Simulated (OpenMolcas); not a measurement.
# RI-MP2/6-311++G(3df,3pd) (Cholesky decomposition, electric field -0.002 a.u., field axis x) run of C2H2O2 (SMILES O=C=CO)

Aim: the energy change on altering one bond length of C2H2O2 at RI-MP2/6-311++G(3df,3pd) (Cholesky decomposition, electric field -0.002 a.u., field axis x), from 2 runs. 

The results are computed with OpenMolcas 26.06.

2 further runs of the same task are left out: 2 set aside as unsound or not needed.

## (1) Starting point

The species is C2H2O2 (6 atoms), meant as a singlet with charge 0. SMILES: `O=C=CO`. The shape is that of a GFN2-xTB optimisation. This is one conformer, not always the lowest.

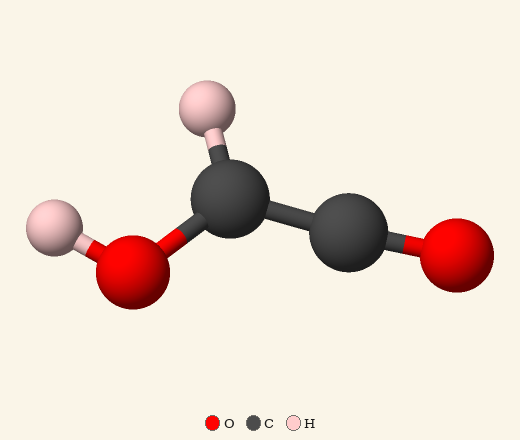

The structure, seen from a chosen angle (oxygen red, carbon dark grey, hydrogen pink).

## (2) A single-point energy at RI-MP2/6-311++G(3df,3pd) (Cholesky decomposition, electric field -0.002 a.u., field axis x)

Input file job.input:

```
&GATEWAY
 BasLib=$CurrDir
 Coord
 6
 bohr
 O      1.58430859    -3.96817920     1.18213707
 C      0.86264108    -1.97572756     0.56929889
 C      0.23702835     0.28512188    -0.16355580
 O     -2.19960341     1.25628993     0.01553355
 H      1.70859588     1.45527809    -0.95909270
 H     -2.19298937     2.94723576    -0.64433992
 Basis=6-311ppG3df3pd
 Group=NoSym

&SEWARD
 High

&FFPT
 Dipole
 X 0.002

&SCF
 PrOrbitals=1 2

&MBPT2
 Frozen=4
```

The basis set 6-311++G(3df,3pd) is read from a file made from the Basis Set Exchange's data (not shown).

Command:

```bash
$ export MOLCAS_MEM=1860
$ pymolcas job.input > job.log
```

The program printed:

```text
--- Start Module: gateway ---
[...]
--- Stop Module: gateway /rc=_RC_ALL_IS_WELL_ ---
[...]
      Basis functions          192
[...]
--- Start Module: scf ---
[...]
       Convergence after  13 Iterations
[...]
::    Total SCF energy                               -226.6416923365
[...]
      Total spin, S                                     0.0000000000
[...]
      Total electronic charge=   30.000000
      Total            charge=   -0.000000
[...]
      Dipole Moment (debye):
      Origin of the operator (angstrom)=    0.0261   -0.5403    0.2044
                   X=  2.5501E-01               Y=  3.0403E+00               Z= -1.2714E+00           Total=  3.3053E+00
      Quadrupole Moment (debye*angstrom):
[...]
--- Stop Module: scf /rc=_RC_ALL_IS_WELL_ ---
[...]
--- Start Module: mbpt2 ---
[...]
WARNING!
Default frozen orbitals as non valence orbitals is overwritten by user input.
Default values:   4
[...]
       Reference weight ( Cref**2 )         =        0.82217
::    Total MBPT2 energy                             -227.4190623355
[...]
--- Stop Module: mbpt2 /rc=_RC_ALL_IS_WELL_ ---
[...]
```

It took 61 s on 1 thread of Arm Neoverse V1, shared host; peak memory 0.28 GiB.

## (3) The distorted shape

Input file job.inp:

```
* C2H2O2 RI-MP2
>>> EXPORT MOLCAS_PRINT=2
&GATEWAY
BasLib=$CurrDir
Coord
6
bohr
O      1.76473964    -4.46633179     1.33535985
C      0.86264108    -1.97572756     0.56929889
C      0.23702835     0.28512188    -0.16355580
O     -2.19960341     1.25628993     0.01553355
H      1.70859588     1.45527809    -0.95909270
H     -2.19298937     2.94723576    -0.64433992
Basis=6-311ppG3df3pd
Group=NoSym
&SEWARD
High
&FFPT
Dipole
X 0.002
&SCF
PrOrbitals=1 2
&MBPT2
Frozen=4
```

The basis set 6-311++G(3df,3pd) is read from a file made from the Basis Set Exchange's data (not shown).

Command:

```bash
$ export MOLCAS_MEM=1860
$ pymolcas job.inp > job.log
```

The program printed:

```text
--- Start Module: gateway ---
[...]
--- Stop Module: gateway /rc=_RC_ALL_IS_WELL_ ---
[...]
      Basis functions          192
[...]
--- Start Module: scf ---
[...]
       Convergence after  15 Iterations
[...]
::    Total SCF energy                               -226.5334147645
[...]
      Total spin, S                                     0.0000000000
[...]
      Total electronic charge=   30.000000
      Total            charge=   -0.000000
[...]
      Dipole Moment (debye):
      Origin of the operator (angstrom)=    0.0525   -0.6130    0.2268
                   X= -5.2494E-01               Y=  5.2949E+00               Z= -1.9692E+00           Total=  5.6735E+00
      Quadrupole Moment (debye*angstrom):
[...]
--- Stop Module: scf /rc=_RC_ALL_IS_WELL_ ---
[...]
--- Start Module: mbpt2 ---
[...]
WARNING!
Default frozen orbitals as non valence orbitals is overwritten by user input.
Default values:   4
[...]
       Reference weight ( Cref**2 )         =        0.80076
::    Total MBPT2 energy                             -227.3374286815
[...]
--- Stop Module: mbpt2 /rc=_RC_ALL_IS_WELL_ ---
[...]
```

Run time: 66 s. Hardware: 1 thread of Arm Neoverse V1, shared host; peak memory 0.28 GiB.

## (4) What came out

Level: RI-MP2/6-311++G(3df,3pd) (Cholesky decomposition, electric field -0.002 a.u., field axis x), 4 core orbitals frozen.

```
                                                         quantity          value
                                        first shape: total energy  -227.41906 Eh
                  first shape: dipole moment (mean-field density)         3.31 D
               first shape: HOMO–LUMO gap (Hartree–Fock orbitals)       10.13 eV
         first shape: correlation energy (4 core orbitals frozen)     -777.4 mEh
                                    distorted shape: total energy  -227.33743 Eh
              distorted shape: dipole moment (mean-field density)         5.67 D
           distorted shape: HOMO–LUMO gap (Hartree–Fock orbitals)       11.00 eV
     distorted shape: correlation energy (4 core orbitals frozen)     -804.0 mEh
energy change with the O1–C2 bond stretched from 1.167 to 1.459 Å       2.221 eV
```

What this shows: With the O1–C2 bond stretched from 1.167 to 1.459 Å the energy rises by 2.22 eV (214 kJ/mol). The first shape isn't relaxed at this level, so the change isn't measured from a minimum. Mulliken charges (first shape) of the mean-field density run from -0.95 on O4 to +0.76 on C2; in a basis this large or diffuse they mean little.
